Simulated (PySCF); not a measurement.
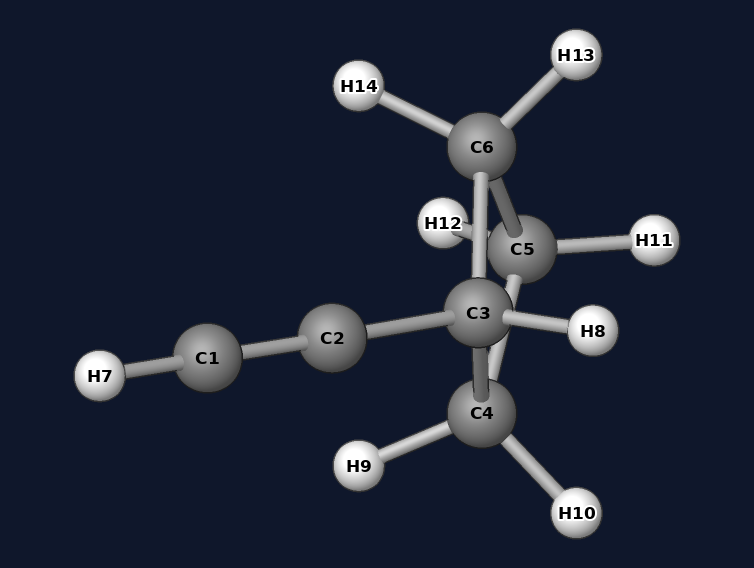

The questions are on ESP-fitted charges. Computed geometry: GFN2-xTB optimisation. No frequency run is at hand to confirm it as a minimum. Level of theory: PBE0/pcSseg-1, gas phase (PySCF 2.14.0).

Which atom carries the highest charge (most positive or least negative)?

Answer. C3 (0.60 e).

And the lowest?

Answer. C2 (−0.38 e).

Give the ESP-fitted charges atom by atom.

```csv
atom,value (e)
C1,−0.28
C2,−0.38
C3,0.60
C4,−0.34
C5,0.07
C6,−0.33
H7,0.27
H8,−0.02
H9,0.13
H10,0.06
H11,0.02
H12,0.02
H13,0.06
H14,0.13
```

The PBE0/pcSseg-1 NMR shielding run behind this (14 atoms in its input) took 14 s of wall time on one thread (processor not recorded).
